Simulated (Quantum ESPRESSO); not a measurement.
## Collinear magnetic orders of two Cr on Al sites of AlN, 3.11 Å apart with Quantum ESPRESSO

Does two Cr on Al sites of AlN, 3.11 Å apart prefer parallel or opposed moments?

Method: PBE; plane waves with GBRV 1.5 PBE potentials, no spin-orbit coupling, in Quantum ESPRESSO 7.5.

### Step 1. The starting structure

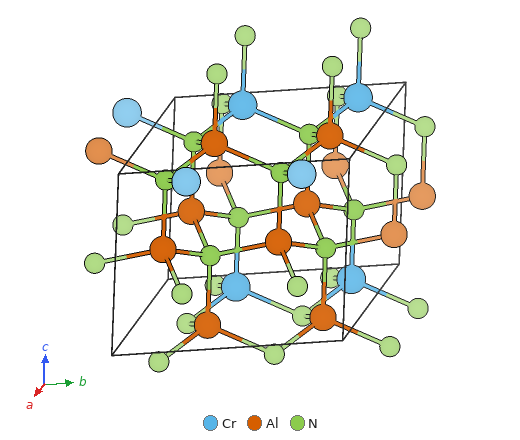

The starting structure, seen slightly off an axis (chromium blue, aluminium orange, nitrogen green). Some periodic images of atoms are drawn too.

The cell holds 16 atoms: 2 Cr, 6 Al and 8 N. Its edges and angles: a = 6.224 Å, b = 6.224 Å, c = 4.982 Å, α = 90.0°, β = 90.0°, γ = 120.0°. It derives from AlN.

The lattice constants of the host were typed from memory of published values.

### Step 2. Run 1 (ferro ++)

The signs are those of the starting moments on the seeded atoms, the atoms that are given a moment.

Input file pw.in:

```
&CONTROL
  calculation = 'scf'
  prefix = 'pwscf'
  outdir = './tmp'
  pseudo_dir = './pseudo'
  disk_io = 'nowf'
/
&SYSTEM
  ibrav = 0
  celldm(1) = 8
  nat = 16
  ntyp = 3
  ecutwfc = 40
  ecutrho = 280
  nbnd = 64
  occupations = 'smearing'
  smearing = 'fd'
  degauss = 0.00367493
  nspin = 2
  starting_magnetization(1) = 0.2857
  starting_magnetization(2) = 0
  starting_magnetization(3) = 0
/
&ELECTRONS
  conv_thr = 3.2d-08
  electron_maxstep = 150
  mixing_beta = 0.3
/
ATOMIC_SPECIES
Cr     51.9961 cr_pbe_v1.5.uspp.F.UPF
Al     26.9815 al_pbe_v1.uspp.F.UPF
N      14.0070 n_pbe_v1.2.uspp.F.UPF
CELL_PARAMETERS alat
   1.4702069249588    0.0000000000000    0.0000000000000
  -0.7351034624794    1.2732365191053    0.0000000000000
   0.0000000000000    0.0000000000000    1.1768269441107
ATOMIC_POSITIONS crystal
Cr      0.1666666700    0.3333333300    0.0000000000
Al      0.3333333300    0.1666666700    0.5000000000
N       0.1666666700    0.3333333300    0.3820000000
N       0.3333333300    0.1666666700    0.8820000000
Cr      0.1666666700    0.8333333300    0.0000000000
Al      0.3333333300    0.6666666700    0.5000000000
N       0.1666666700    0.8333333300    0.3820000000
N       0.3333333300    0.6666666700    0.8820000000
Al      0.6666666700    0.3333333300    0.0000000000
Al      0.8333333300    0.1666666700    0.5000000000
N       0.6666666700    0.3333333300    0.3820000000
N       0.8333333300    0.1666666700    0.8820000000
Al      0.6666666700    0.8333333300    0.0000000000
Al      0.8333333300    0.6666666700    0.5000000000
N       0.6666666700    0.8333333300    0.3820000000
N       0.8333333300    0.6666666700    0.8820000000
K_POINTS automatic
5 5 5 0 0 0
```

The run is started by

```bash
$ OMP_NUM_THREADS=1 mpirun -n 4 pw.x -nk 4 -in pw.in > pw.out
```

The program printed:

```text
Program PWSCF v.7.5 starts

     Found identity + (  0.0000 -0.5000  0.0000) symmetry
     This is a supercell, fractional translations are disabled
     Message from routine setup:
     using ibrav=0 with symmetry is DISCOURAGED, use correct ibrav instead

     K-points division:     npool     =       4
     Subspace diagonalization in iterative solution of the eigenvalue problem:

     G-vector sticks info
     --------------------
     sticks:   dense  smooth     PW     G-vecs:    dense   smooth      PW
     Sum        2677    1519    433                89175    38515    5817

     Using Slab Decomposition

     bravais-lattice index     =            0
     lattice parameter (alat)  =       8.0000  a.u.
     unit-cell volume          =    1127.8987 (a.u.)^3
     number of atoms/cell      =           16
     number of atomic types    =            3
     number of electrons       =        86.00
     number of Kohn-Sham states=           64
     kinetic-energy cutoff     =      40.0000  Ry
     charge density cutoff     =     280.0000  Ry
     scf convergence threshold =      3.2E-08
     mixing beta               =       0.3000
     number of iterations used =            8  plain     mixing
     Exchange-correlation= SLA  PW   PBE  PBE
                           (   1   4   3   4   0   0   0)

     celldm(1)=   8.000000  celldm(2)=   0.000000  celldm(3)=   0.000000
     celldm(4)=   0.000000  celldm(5)=   0.000000  celldm(6)=   0.000000

     crystal axes: (cart. coord. in units of alat)
               a(1) = (   1.470207   0.000000   0.000000 )
               a(2) = (  -0.735103   1.273237   0.000000 )
               a(3) = (   0.000000   0.000000   1.176827 )

     reciprocal axes: (cart. coord. in units 2 pi/alat)
               b(1) = (  0.680176  0.392700 -0.000000 )
               b(2) = (  0.000000  0.785400  0.000000 )
               b(3) = (  0.000000 -0.000000  0.849743 )

     PseudoPot. # 1 for Cr read from file:
     cr_pbe_v1.5.uspp.F.UPF
     Pseudo is Ultrasoft + core correction, Zval = 14.0
     Generated by new atomic code, or converted to UPF format
     Using radial grid of  857 points,  6 beta functions with:
                l(1) =   0
                l(2) =   0
                l(3) =   1
                l(4) =   1
                l(5) =   2
                l(6) =   2
     Q(r) pseudized with  8 coefficients,  rinner =    0.950   0.950   0.950
                                                       0.950   0.950

     PseudoPot. # 2 for Al read from file:
     al_pbe_v1.uspp.F.UPF
     Pseudo is Ultrasoft + core correction, Zval =  3.0
     Generated by new atomic code, or converted to UPF format
     Using radial grid of  893 points,  3 beta functions with:
                l(1) =   0
                l(2) =   1
                l(3) =   2
     Q(r) pseudized with  8 coefficients,  rinner =    0.900   0.900   0.900
                                                       0.900   0.900

     PseudoPot. # 3 for N  read from file:
     n_pbe_v1.2.uspp.F.UPF
     Pseudo is Ultrasoft + core correction, Zval =  5.0
     Generated by new atomic code, or converted to UPF format
     Using radial grid of  729 points,  4 beta functions with:
                l(1) =   0
                l(2) =   0
                l(3) =   1
                l(4) =   1
     Q(r) pseudized with  8 coefficients,  rinner =    0.900   0.900   0.900

     atomic species   valence    mass     pseudopotential
     Cr               14.00    51.99610     Cr( 1.00)
     Al                3.00    26.98150     Al( 1.00)
     N                 5.00    14.00700     N ( 1.00)

     Starting magnetic structure
     atomic species   magnetization
     Cr              0.286
     Al              0.000
     N               0.000

      2 Sym. Ops. (no inversion) found

   Cartesian axes

     site n.     atom                  positions (alat units)
         1        Cr     tau(   1) = (   0.0000000   0.4244122   0.0000000  )
         2        Al     tau(   2) = (   0.3675517   0.2122061   0.5884135  )
         3        N      tau(   3) = (   0.0000000   0.4244122   0.4495479  )
         4        N      tau(   4) = (   0.3675517   0.2122061   1.0379614  )
         5        Cr     tau(   5) = (  -0.3675517   1.0610304   0.0000000  )
         6        Al     tau(   6) = (  -0.0000000   0.8488244   0.5884135  )
         7        N      tau(   7) = (  -0.3675517   1.0610304   0.4495479  )
         8        N      tau(   8) = (  -0.0000000   0.8488244   1.0379614  )
         9        Al     tau(   9) = (   0.7351035   0.4244122   0.0000000  )
        10        Al     tau(  10) = (   1.1026552   0.2122061   0.5884135  )
        11        N      tau(  11) = (   0.7351035   0.4244122   0.4495479  )
        12        N      tau(  12) = (   1.1026552   0.2122061   1.0379614  )
        13        Al     tau(  13) = (   0.3675517   1.0610304   0.0000000  )
        14        Al     tau(  14) = (   0.7351035   0.8488244   0.5884135  )
        15        N      tau(  15) = (   0.3675517   1.0610304   0.4495479  )
        16        N      tau(  16) = (   0.7351035   0.8488244   1.0379614  )

     number of k points=    39  Fermi-Dirac smearing, width (Ry)=  0.0037
                       cart. coord. in units 2pi/alat
        k(    1) = (   0.0000000   0.0000000   0.0000000), wk =   0.0080000
        k(    2) = (   0.0000000   0.0000000   0.1699485), wk =   0.0160000
        k(    3) = (   0.0000000   0.0000000   0.3398970), wk =   0.0160000
        k(    4) = (   0.0000000   0.1570800   0.0000000), wk =   0.0320000
        k(    5) = (   0.0000000   0.1570800   0.1699485), wk =   0.0320000
        [... 34 further k-points ...]

     Dense  grid:    89175 G-vectors     FFT dimensions: (  64,  64,  54)

     Smooth grid:    38515 G-vectors     FFT dimensions: (  48,  48,  40)

     Check: negative core charge=   -0.000002
     Generating pointlists ...
     new r_m :   0.1842 (alat units)  1.4736 (a.u.) for type    1
     new r_m :   0.1842 (alat units)  1.4736 (a.u.) for type    2
     new r_m :   0.1842 (alat units)  1.4736 (a.u.) for type    3

     Initial potential from superposition of free atoms

     starting charge      83.9851, renormalised to      86.0000

     negative rho (up, down):  1.119E-03 5.852E-04
     Starting wfcs are   76 randomized atomic wfcs

     Self-consistent Calculation

     iteration #  1     ecut=    40.00 Ry     beta= 0.30
     Davidson diagonalization with overlap
     ethr =  1.00E-02,  avg # of iterations =  4.0

     negative rho (up, down):  0.000E+00 2.823E-03

     total energy              =    -552.95355080 Ry
     estimated scf accuracy    <       3.85357990 Ry

     total magnetization       =     6.00 Bohr mag/cell
     absolute magnetization    =     6.26 Bohr mag/cell

     iteration #  2     ecut=    40.00 Ry     beta= 0.30
     Davidson diagonalization with overlap
     ethr =  4.48E-03,  avg # of iterations =  2.0

     negative rho (up, down):  0.000E+00 3.964E-03

     total energy              =    -553.38272876 Ry
     estimated scf accuracy    <       0.55819317 Ry

     total magnetization       =     6.00 Bohr mag/cell
     absolute magnetization    =     6.52 Bohr mag/cell

     iteration #  3     ecut=    40.00 Ry     beta= 0.30
     Davidson diagonalization with overlap
     ethr =  6.49E-04,  avg # of iterations =  3.9

     negative rho (up, down):  0.000E+00 5.035E-03

     total energy              =    -553.48122436 Ry
     estimated scf accuracy    <       0.24336166 Ry

     total magnetization       =     6.00 Bohr mag/cell
     absolute magnetization    =     6.37 Bohr mag/cell

     [... further iterations left out ...]

     iteration #  9     ecut=    40.00 Ry     beta= 0.30
     Davidson diagonalization with overlap
     ethr =  2.26E-08,  avg # of iterations =  2.0

     negative rho (up, down):  0.000E+00 7.217E-03

     total energy              =    -553.51899135 Ry
     estimated scf accuracy    <       0.00000324 Ry

     total magnetization       =     6.00 Bohr mag/cell
     absolute magnetization    =     6.39 Bohr mag/cell

     iteration # 10     ecut=    40.00 Ry     beta= 0.30
     Davidson diagonalization with overlap
     ethr =  3.77E-09,  avg # of iterations =  2.1

     negative rho (up, down):  0.000E+00 7.212E-03

     total energy              =    -553.51899286 Ry
     estimated scf accuracy    <       0.00000105 Ry

     total magnetization       =     6.00 Bohr mag/cell
     absolute magnetization    =     6.39 Bohr mag/cell

     iteration # 11     ecut=    40.00 Ry     beta= 0.30
     Davidson diagonalization with overlap
     ethr =  1.22E-09,  avg # of iterations =  2.0

     negative rho (up, down):  0.000E+00 7.211E-03

     total energy              =    -553.51899349 Ry
     estimated scf accuracy    <       0.00000010 Ry

     total magnetization       =     6.00 Bohr mag/cell
     absolute magnetization    =     6.39 Bohr mag/cell

     iteration # 12     ecut=    40.00 Ry     beta= 0.30
     Davidson diagonalization with overlap
     ethr =  1.13E-10,  avg # of iterations =  2.0

     negative rho (up, down):  0.000E+00 7.210E-03

     Magnetic moment per site  (integrated on atomic sphere of radius R)
     atom   1 (R=0.184)  charge= 10.7308  magn=  2.1200
     atom   2 (R=0.184)  charge=  0.4627  magn=  0.0119
     atom   3 (R=0.184)  charge=  4.1683  magn=  0.0059
     atom   4 (R=0.184)  charge=  4.1569  magn= -0.0347
     atom   5 (R=0.184)  charge= 10.7308  magn=  2.1200
     atom   6 (R=0.184)  charge=  0.4627  magn=  0.0119
     atom   7 (R=0.184)  charge=  4.1683  magn=  0.0059
     atom   8 (R=0.184)  charge=  4.1569  magn= -0.0347
     atom   9 (R=0.184)  charge=  0.4628  magn=  0.0152
     atom  10 (R=0.184)  charge=  0.4632  magn=  0.0070
     atom  11 (R=0.184)  charge=  4.1786  magn=  0.0051
     atom  12 (R=0.184)  charge=  4.1718  magn=  0.0150
     atom  13 (R=0.184)  charge=  0.4628  magn=  0.0152
     atom  14 (R=0.184)  charge=  0.4632  magn=  0.0070
     atom  15 (R=0.184)  charge=  4.1786  magn=  0.0051
     atom  16 (R=0.184)  charge=  4.1718  magn=  0.0150

     End of self-consistent calculation

     [... lines left out ...]
     the Fermi energy is    11.2044 ev

!    total energy              =    -553.51899381 Ry
     estimated scf accuracy    <       0.00000002 Ry
     smearing contrib. (-TS)   =      -0.00176117 Ry
     internal energy E=F+TS    =    -553.51723264 Ry

     The total energy is F=E-TS. E is the sum of the following terms:
     one-electron contribution =    -283.24143741 Ry
     hartree contribution      =     188.77709817 Ry
     xc contribution           =    -115.45192579 Ry
     ewald contribution        =    -343.60096761 Ry

     total magnetization       =     6.00 Bohr mag/cell
     absolute magnetization    =     6.39 Bohr mag/cell

     convergence has been achieved in  12 iterations

=------------------------------------------------------------------------------=
   JOB DONE.
=------------------------------------------------------------------------------=
```

Wall time 1.7 min (4 MPI ranks of AMD EPYC 7B13 (Zen 3), shared host); peak memory 0.98 GiB.

Spin moment in the atom's sphere by atom:

```
atom  spin moment in the atom's sphere (μB)
 Cr1                                   2.12
 Al2                                   0.01
  N3                                   0.01
  N4                                  -0.03
 Cr5                                   2.12
 Al6                                   0.01
  N7                                   0.01
  N8                                  -0.03
 Al9                                   0.02
Al10                                   0.01
 N11                                   0.01
 N12                                   0.01
Al13                                   0.02
Al14                                   0.01
 N15                                   0.01
 N16                                   0.01
```

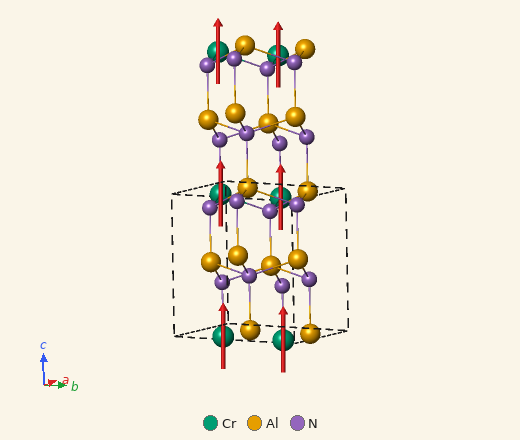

Spin moment in the atom's sphere as arrows, the longest 2.12 μB. Up and down stand for the sign. Arrows give size and sign along the axis of quantisation, drawn up and down the page. 1×1×2 cells are drawn. Some periodic images of atoms are drawn too.

Read from the output:

* smearing term TS: 0.02396 eV
* magnetization: 5.999 μB
* absolute magnetization: 6.387 μB
* final state: ferromagnetic

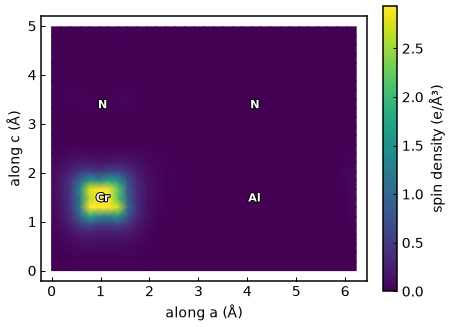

Spin density in the ac plane at fractional y = 0.333, with atoms of Cr and N and Al within 0.2 Å of it. The map starts off the cell's origin, so that atoms lie inside it.

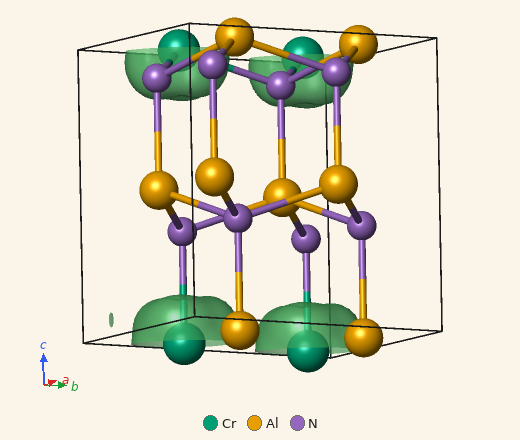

Surface of spin density = 0.16 e/Å³, which holds about 70 % of the integral of its size.

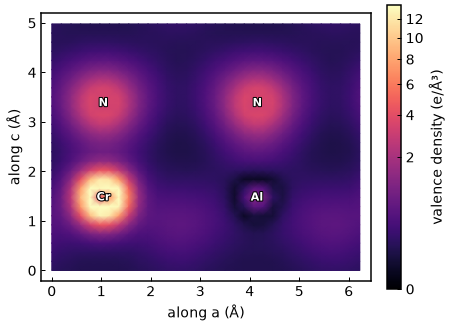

Valence density in the ac plane at fractional y = 0.333, with atoms of Cr and N and Al within 0.2 Å of it. It is the smooth field of the valence electrons, not physical close to the nuclei. The map starts off the cell's origin, so that atoms lie inside it. The colour scale is stretched toward low values.

(Part 1 of 2 ends here.)

[Logs and program files are shortened in this print: banners, set-up blocks, solver, clock and traceback lines can be left out without a mark of their own.]

[Logs are printed without paths, hosts, clocks, repeated set-up lines and the standing remarks that a program may print on its own settings, such as how far it seeks lower states.]

[Hosts, paths, dates, database ids (printed as entryN), source tags and the programs' standing remarks are cut or masked in the printed files.]

[Where a cell is said to come from a database of computed structures, the database is the Materials Project.]
